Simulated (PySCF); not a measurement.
# Geometry relaxation, with input and output: CH$_{5}$ClNOSi

System: CH$_{5}$ClNOSi, multiplicity 2, SMILES CO[Si](N)Cl.
Method: PBE0-D3(BJ)/def2-SVP geometry optimisation, gas phase (PySCF 2.14.0).

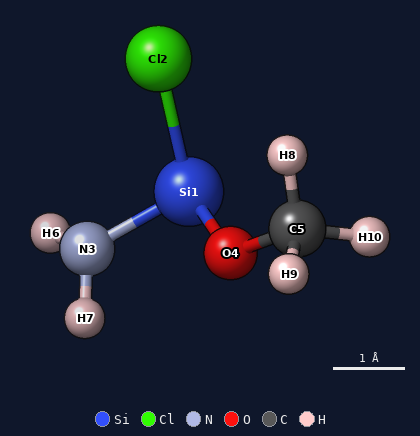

**Figure 1.** The starting structure (ball-and-stick view, seen at a tilt; atoms are numbered from 1 in the order of the input). Bond lengths as drawn: Cl–Si 2.07 Å, C–H 1.06 to 1.11 Å, C–O 1.43 Å, H–N 1.01 to 1.02 Å, N–Si 1.69 Å and O–Si 1.61 Å.

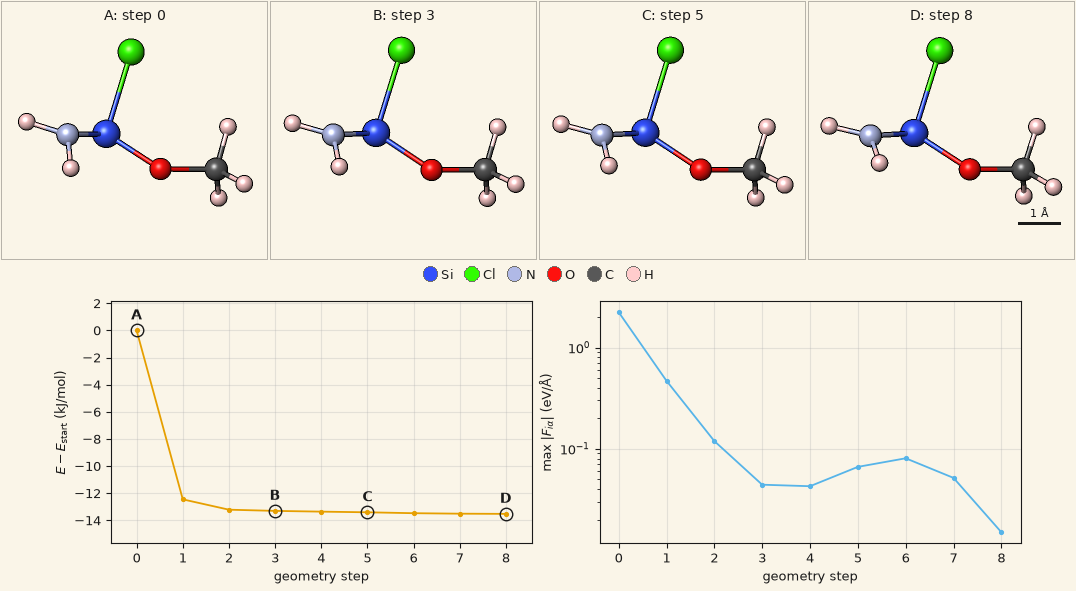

**Figure 2.** Frames of the relaxation (ball-and-stick view, seen at a tilt) above the curves, on which the letters mark them (steps are counted from 0).

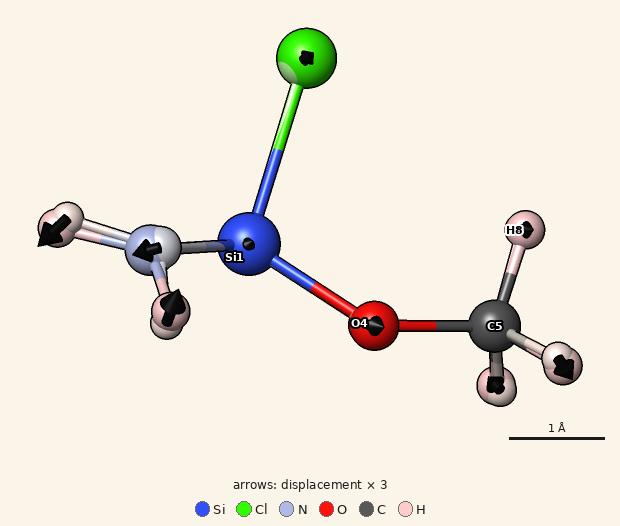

**Figure 3.** Start (faint) and end (solid) with the displacements as black arrows, magnified 3 times (ball-and-stick view, seen at a tilt). The two geometries are laid on each other by the best rigid fit. The energy falls by 13.5 kJ/mol in 8 geometry steps. The largest force component goes from 2.2 to 0.015 eV/Å. The atom that moves furthest after the best rigid fit is H7 (0.17 Å). Largest moves by element: H 0.17 Å, N 0.11 Å, O 0.08 Å, Cl 0.06 Å, Si 0.04 Å, C 0.02 Å. Among the contacts that change: Si1–O4 1.608 → 1.659 Å, C5–H9 1.062 → 1.100 Å, Si1–Cl2 2.074 → 2.101 Å, O4–C5 1.428 → 1.403 Å. Among the angles that change: Si1–N3–H6 118.6° → 122.5°, H6–N3–H7 109.5° → 113.2°, Si1–O4–C5 129.9° → 126.6°. (Atoms are counted from 1 in the order of the input.)

The input that produced these results follows, with the program's output.

The input
```
{"job": {"xc": "PBE0", "basis": "def2-SVP", "d3": "d3bj", "grid": 2, "kind": "geom", "shake": 0.01}, "charge": 0, "multiplicity": 2}
Si     0.831731     0.413480     0.581948
Cl     0.378274     2.372410     0.073692
N      2.120787    -0.117388    -0.376517
O     -0.350706    -0.535719     0.048033
C     -1.765779    -0.353452     0.098026
H      3.068839     0.186774    -0.135505
H      2.140394    -1.079574    -0.666105
H     -2.010805     0.707846    -0.050552
H     -2.216836    -0.946352    -0.659232
H     -2.154347    -0.673607     1.087686
```

The first line tells a small driver script what to run in PySCF; the rest is the geometry in Å.

Launched with:
```bash
OMP_NUM_THREADS=1 python <driver script> task.json out
```

What the program printed
```
step   0  E = -920.02107511  max force = 0.043511
step   1  E = -920.02581517  max force = 0.009130
step   2  E = -920.02610536  max force = 0.002318
step   3  E = -920.02613898  max force = 0.000860
step   4  E = -920.02615990  max force = 0.000831
step   5  E = -920.02617854  max force = 0.001290
step   6  E = -920.02620375  max force = 0.001567
step   7  E = -920.02621724  max force = 0.001004
step   8  E = -920.02622288  max force = 0.000292
optimisation converged
```

Trajectory as extended XYZ (Å, eV, eV/Å), 9 frames, from step=0 to step=8
```
10
Properties=species:S:1:pos:R:3:forces:R:3 step=0 energy=-25035.04862
Si    0.8317    0.4135    0.5819    0.4619   0.7300   0.6293
Cl    0.3783    2.3724    0.0737   -0.0961   0.5190   0.0150
N     2.1208   -0.1174   -0.3765    1.6081   0.3612  -0.0007
O    -0.3507   -0.5357    0.0480   -2.2374  -1.0492  -0.4142
C    -1.7658   -0.3534    0.0980    1.4317   0.6238   1.4230
H     3.0688    0.1868   -0.1355   -0.3658  -0.0652  -0.1519
H     2.1404   -1.0796   -0.6661   -0.1507  -0.4983  -0.1768
H    -2.0108    0.7078   -0.0505   -0.1373   0.0513  -0.0659
H    -2.2168   -0.9464   -0.6592   -0.5341  -0.7440  -1.0118
H    -2.1543   -0.6736    1.0877    0.0197   0.0714  -0.2461
10
Properties=species:S:1:pos:R:3:forces:R:3 step=1 energy=-25035.17761
Si    0.8234    0.5038    0.6231   -0.1645   0.2758   0.2070
Cl    0.3430    2.4956    0.1087    0.0521  -0.1949  -0.0033
N     2.2281   -0.0376   -0.1950   -0.1512  -0.2102  -0.1416
O    -0.3877   -0.4988    0.0965    0.4695   0.0104  -0.0543
C    -1.7603   -0.2761    0.1681   -0.3725  -0.0418  -0.1848
H     3.1452    0.2571    0.1084    0.1361   0.0569   0.0461
H     2.2240   -1.0007   -0.5218    0.0285   0.0588  -0.0335
H    -2.0235    0.7815   -0.0083    0.0276  -0.0034   0.0196
H    -2.2481   -0.8845   -0.6124   -0.0161   0.0523   0.0702
H    -2.1724   -0.5817    1.1433   -0.0096  -0.0041   0.0746
10
Properties=species:S:1:pos:R:3:forces:R:3 step=2 energy=-25035.18550
Si    0.8244    0.5125    0.6491   -0.0600   0.1192  -0.0191
Cl    0.3498    2.4893    0.1025    0.0213  -0.0715   0.0286
N     2.2167   -0.0389   -0.1893    0.0474  -0.0382   0.0246
O    -0.3741   -0.4940    0.1049   -0.0097  -0.0340  -0.0359
C    -1.7578   -0.2798    0.1628   -0.0706   0.0117   0.0258
H     3.1425    0.2559    0.0997   -0.0091  -0.0096  -0.0127
H     2.2076   -0.9953   -0.5320    0.0020   0.0240  -0.0184
H    -2.0187    0.7784   -0.0110    0.0157  -0.0011   0.0003
H    -2.2466   -0.8858   -0.6162    0.0502  -0.0028   0.0101
H    -2.1720   -0.5837    1.1402    0.0129   0.0024  -0.0033
10
Properties=species:S:1:pos:R:3:forces:R:3 step=3 energy=-25035.18642
Si    0.8217    0.5156    0.6485    0.0035   0.0393  -0.0222
Cl    0.3531    2.4904    0.1034    0.0028  -0.0244   0.0120
N     2.2168   -0.0389   -0.1860    0.0156  -0.0038   0.0442
O    -0.3750   -0.4921    0.1020   -0.0041  -0.0145  -0.0189
C    -1.7596   -0.2804    0.1635   -0.0088   0.0025   0.0195
H     3.1434    0.2519    0.1043   -0.0140  -0.0069  -0.0103
H     2.2058   -0.9903   -0.5410   -0.0048   0.0082  -0.0172
H    -2.0215    0.7771   -0.0120    0.0005  -0.0012  -0.0015
H    -2.2427   -0.8906   -0.6145    0.0030  -0.0032   0.0006
H    -2.1703   -0.5842    1.1424    0.0063   0.0040  -0.0061
10
Properties=species:S:1:pos:R:3:forces:R:3 step=4 energy=-25035.18699
Si    0.8190    0.5180    0.6464    0.0427  -0.0294  -0.0049
Cl    0.3543    2.4915    0.1061   -0.0139   0.0210  -0.0064
N     2.2183   -0.0381   -0.1803   -0.0194   0.0061   0.0400
O    -0.3753   -0.4908    0.0952   -0.0095   0.0033  -0.0176
C    -1.7607   -0.2818    0.1635    0.0374  -0.0013   0.0145
H     3.1452    0.2466    0.1135   -0.0023  -0.0001  -0.0034
H     2.2044   -0.9815   -0.5552   -0.0077   0.0021  -0.0139
H    -2.0251    0.7745   -0.0148   -0.0069   0.0003  -0.0041
H    -2.2441   -0.8971   -0.6097   -0.0151  -0.0037  -0.0046
H    -2.1642   -0.5827    1.1458   -0.0052   0.0018   0.0006
10
Properties=species:S:1:pos:R:3:forces:R:3 step=5 energy=-25035.18749
Si    0.8167    0.5190    0.6457    0.0549  -0.0663   0.0101
Cl    0.3516    2.4922    0.1114   -0.0228   0.0483  -0.0163
N     2.2195   -0.0368   -0.1732   -0.0269   0.0077   0.0282
O    -0.3743   -0.4900    0.0868   -0.0112   0.0154  -0.0107
C    -1.7599   -0.2835    0.1632    0.0478  -0.0059   0.0027
H     3.1470    0.2399    0.1244    0.0042   0.0024  -0.0001
H     2.2012   -0.9690   -0.5747   -0.0074   0.0000  -0.0102
H    -2.0278    0.7709   -0.0206   -0.0085   0.0007  -0.0038
H    -2.2460   -0.9055   -0.6027   -0.0216  -0.0028  -0.0038
H    -2.1562   -0.5786    1.1501   -0.0086   0.0004   0.0038
10
Properties=species:S:1:pos:R:3:forces:R:3 step=6 energy=-25035.18818
Si    0.8144    0.5183    0.6470    0.0422  -0.0806   0.0208
Cl    0.3430    2.4931    0.1246   -0.0238   0.0568  -0.0189
N     2.2214   -0.0349   -0.1610   -0.0195   0.0049   0.0069
O    -0.3718   -0.4891    0.0731   -0.0076   0.0277   0.0029
C    -1.7573   -0.2867    0.1622    0.0333  -0.0094  -0.0115
H     3.1506    0.2279    0.1421    0.0093   0.0046   0.0030
H     2.1953   -0.9440   -0.6113   -0.0046  -0.0026  -0.0059
H    -2.0317    0.7637   -0.0352   -0.0051   0.0005  -0.0017
H    -2.2498   -0.9223   -0.5886   -0.0163  -0.0014  -0.0005
H    -2.1423   -0.5675    1.1577   -0.0078  -0.0005   0.0052
10
Properties=species:S:1:pos:R:3:forces:R:3 step=7 energy=-25035.18855
Si    0.8145    0.5152    0.6512    0.0153  -0.0516   0.0119
Cl    0.3337    2.4930    0.1393   -0.0131   0.0324  -0.0093
N     2.2226   -0.0337   -0.1538   -0.0045  -0.0004  -0.0051
O    -0.3696   -0.4892    0.0667   -0.0010   0.0256   0.0127
C    -1.7549   -0.2888    0.1608    0.0065  -0.0081  -0.0155
H     3.1536    0.2199    0.1513    0.0053   0.0033   0.0024
H     2.1912   -0.9243   -0.6392   -0.0011  -0.0004  -0.0025
H    -2.0333    0.7578   -0.0513   -0.0001  -0.0002   0.0005
H    -2.2513   -0.9367   -0.5769   -0.0046  -0.0005   0.0018
H    -2.1347   -0.5547    1.1626   -0.0028  -0.0002   0.0030
10
Properties=species:S:1:pos:R:3:forces:R:3 step=8 energy=-25035.18870
Si    0.8162    0.5112    0.6567   -0.0058  -0.0130  -0.0019
Cl    0.3268    2.4919    0.1537   -0.0009   0.0025   0.0017
N     2.2232   -0.0327   -0.1520    0.0035  -0.0025  -0.0077
O    -0.3683   -0.4901    0.0680    0.0032   0.0150   0.0144
C    -1.7534   -0.2897    0.1595   -0.0089  -0.0044  -0.0110
H     3.1555    0.2168    0.1519    0.0001   0.0006   0.0012
H     2.1885   -0.9126   -0.6564    0.0013   0.0019  -0.0007
H    -2.0327    0.7537   -0.0665    0.0025  -0.0004   0.0017
H    -2.2503   -0.9478   -0.5691    0.0038  -0.0001   0.0021
H    -2.1338   -0.5421    1.1648    0.0011   0.0003   0.0003
```

Results in brief

```csv
quantity,value
outcome,converged
total energy,−920.026223 hartree
⟨S²⟩,0.752
dipole moment,1.92 D
point group,C1
hardware,"1 CPU thread, shared host"
wall time,77 s
peak memory,0.53 GiB
```

Hardware: one thread of Arm Neoverse V1. The machine was shared with other jobs.
